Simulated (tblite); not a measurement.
## Single-point calculation, with input and output: C₂H₈BFOSi

The run: single-point calculation of C₂H₈BFOSi, SMILES C[SiH2]C(O)BF. Method and program: IPEA1-xTB, R-SCC, GB solvent (tblite 0.8.0).

The geometry: force field.

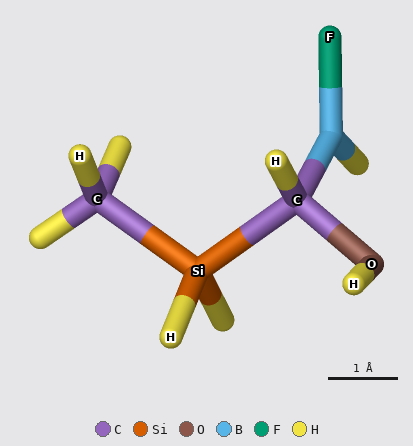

The structure as given in the input (stick view, seen at a tilt).

### The input (job.py)
```python
"""IPEA1-xTB single point"""
import json
import numpy as np
from tblite.interface import Calculator
from tblite.interface import symbols_to_numbers

symbols = list(map(str, np.loadtxt("molecule.xyz", skiprows=2, usecols=0, dtype=str, ndmin=1)))
numbers = np.array(symbols_to_numbers(symbols))
positions = np.loadtxt("molecule.xyz", skiprows=2, usecols=(1, 2, 3), ndmin=2) / 0.52917721

tb = Calculator("IPEA1-xTB", numbers, positions, charge=0, uhf=0)
tb.add("gb-solvation", 20, "p16")
result = tb.singlepoint()

print(f"total energy: {result.get('energy') * 2625.4996:.8f} kJ/mol")
eps = np.atleast_2d(result.get("orbital-energies")) * 27.211386
occ = np.atleast_2d(result.get("orbital-occupations"))
filled = occ.sum(axis=0) if eps.shape[0] == 1 else occ[0]
homo = np.nonzero(filled > 0.5)[0].max()
print("  MO   occupation   energy/eV")
for i in range(max(0, homo - 4), min(eps.shape[1], homo + 5)):
    print(f"{i + 1:4d} {filled[i]:10.4f} {eps[0, i]:12.4f}")
mu = result.get("dipole") * 2.541746
print(f"dipole: {np.linalg.norm(mu):.4f} D, components " + " ".join(f"{c:.4f}" for c in mu))
q = result.get("charges")
print("Charges:", " ".join(f"{s}{i + 1}={c:+.4f}" for i, (s, c) in enumerate(zip(symbols, q))))
out = {k: np.asarray(result.get(k)).tolist() for k in ("energy", "gradient", "charges", "dipole", "orbital-energies", "orbital-occupations")}
out.update(symbols=symbols, positions=(positions * 0.529177210903).tolist())
json.dump(out, open("results.json", "w"))
```

### File molecule.xyz
```
14

C     -1.040200    -1.644400     0.532100
Si     0.578500    -0.866200     0.125200
C      0.434000     1.009100     0.060700
O      1.811900     1.570000    -0.132100
B     -0.481200     1.438400    -1.138400
F     -1.692600     2.204300    -0.852200
H     -0.973900    -2.701500     0.581400
H     -1.773200    -1.310400    -0.282500
H     -1.441000    -1.188500     1.536300
H      1.539400    -1.256600     1.195300
H      1.040400    -1.368100    -1.152100
H      0.049800     1.382400     1.047500
H      2.166400     1.527100     0.724500
H     -0.231200     1.175200    -2.216800
```

Run as:
```bash
python job.py
```

### What the program printed
```
------------------------------------------------------------
  cycle        total energy    energy error   density error
------------------------------------------------------------
      1     -22.77523987039  -2.3002199E+01   4.8722410E-01
      2     -22.94797525519  -1.7273538E-01   2.7106897E-01
      3     -22.93959679654   8.3784586E-03   1.1735709E-01
      4     -22.95743156970  -1.7834773E-02   2.0597738E-02
      5     -22.96028191982  -2.8503501E-03   4.6957951E-03
      6     -22.96038578126  -1.0386144E-04   1.5342669E-03
      7     -22.96039844013  -1.2658867E-05   8.1177309E-04
      8     -22.96040108040  -2.6402663E-06   2.9643966E-04
      9     -22.96040119379  -1.1339775E-07   5.6066630E-05
     10     -22.96040119937  -5.5702145E-09   1.5481531E-05
------------------------------------------------------------

 total:                                   0.009 sec
total energy: -60282.52416477 kJ/mol
  MO   occupation   energy/eV
  14     2.0000     -14.5655
  15     2.0000     -13.5071
  16     2.0000     -13.0285
  17     2.0000     -12.3888
  18     2.0000     -11.7012
  19     0.0000      -8.2640
  20     0.0000      -6.1239
  21     0.0000      -5.5938
  22     0.0000      -5.3572
dipole: 3.7882 D, components 0.3736 -2.4357 2.8772
Charges: C1=-0.0999 Si2=+0.1798 C3=+0.0001 O4=-0.3205 B5=+0.0902 F6=-0.2060 H7=+0.0629 H8=+0.0482 H9=+0.0521 H10=-0.0386 H11=-0.0451 H12=+0.0582 H13=+0.2320 H14=-0.0133
```

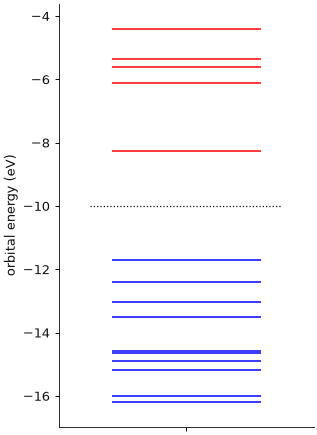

Orbital energies near the frontier; the dotted line parts filled from empty levels, and levels within 0.02 eV of each other stand side by side. Highest filled −11.70 eV, lowest empty −8.26 eV, 3.44 eV apart.

### Key numbers

| quantity | value |
| --- | --- |
| outcome | converged |
| total energy | −22.960401 hartree |
| basis functions | 50 |
| largest force | 4.442 eV/Å |
| HOMO | −11.70 eV |
| LUMO | −8.26 eV |
| dipole moment | 3.79 D |
| hardware | 1 thread of Arm Neoverse V1, 24 GiB of memory available, shared host |
| peak memory | 0.069 GiB |

Settings chosen away from the usual ones: epsilon.

Timing: the tblite run behind this (14 atoms in its input) took 0.16 s on one thread of Arm Neoverse V1. The machine was shared with other jobs.
